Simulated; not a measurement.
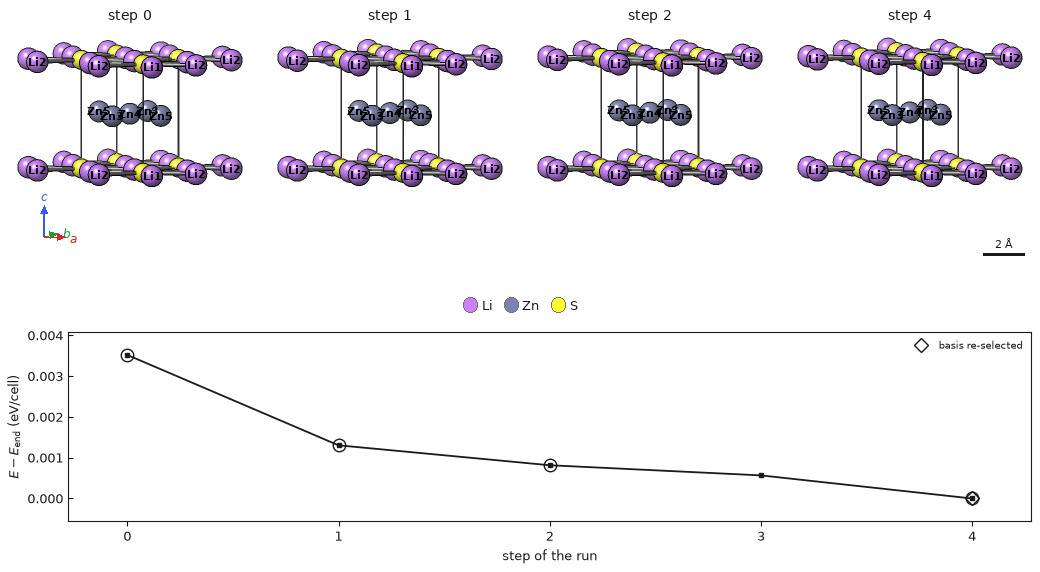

Frames of a relaxation of crystalline Li$_{2}$Zn$_{3}$S (a generated structure, set up in P6/mmm), marked on the history of the run. The picture is a ball-and-stick view of the cell of the calculation, seen from a free direction.

Computed with DFT PBE, scalar-relativistic, plane waves, PAW. (plane-wave cutoff 420 eV; k-point mesh 12 × 12 × 8; occupations gaussian; smearing width 0.1 eV; no spin polarisation; cell and atoms relaxed; force threshold 0.01 eV/Å; at most 80 steps)

**Describe the path.**

After 3 accepted moves (4 points after the start) the energy has fallen by 3.5 meV per cell of the calculation. All forces vanish by symmetry, so only the cell relaxes. The pressure goes from 0.30 to 0.02 GPa. At 1 point the geometry stayed and the basis and grid were re-selected for the new cell (energy shift of 0.6 meV per cell of the calculation at most each time). The atoms keep their places relative to the cell (all moves are under 0.005 Å). The drawn cell changes as follows: a = b 4.827 → 4.821 Å (−0.1 %), c 5.342 → 5.463 Å (+2.3 %); the volume changes by +2.0 %. The space group stays P6/mmm (No. 191). The run took 94 s on 1 thread of Arm Neoverse V2 (shared host), peak memory 0.54 GiB. Energy changes below include the shifts from bases selected anew. From step 0 to 1: volume +1.2 %, energy −2.2 meV per cell of the calculation. From step 1 to 2: volume +0.7 %, energy −0.5 meV per cell of the calculation. From step 2 to 4: energy −0.8 meV per cell of the calculation.

| step | E − E(0), meV/atom | pressure, GPa | volume, Å³/atom | note |
| --- | --- | --- | --- | --- |
| 0 | 0.00 | 0.30 | 17.966 |  |
| 1 | -0.37 | 0.03 | 18.183 |  |
| 2 | -0.45 | -0.08 | 18.314 |  |
| 3 | -0.49 | 0.02 | 18.324 |  |
| 4 | -0.59 | 0.02 | 18.324 | same geometry, new basis |
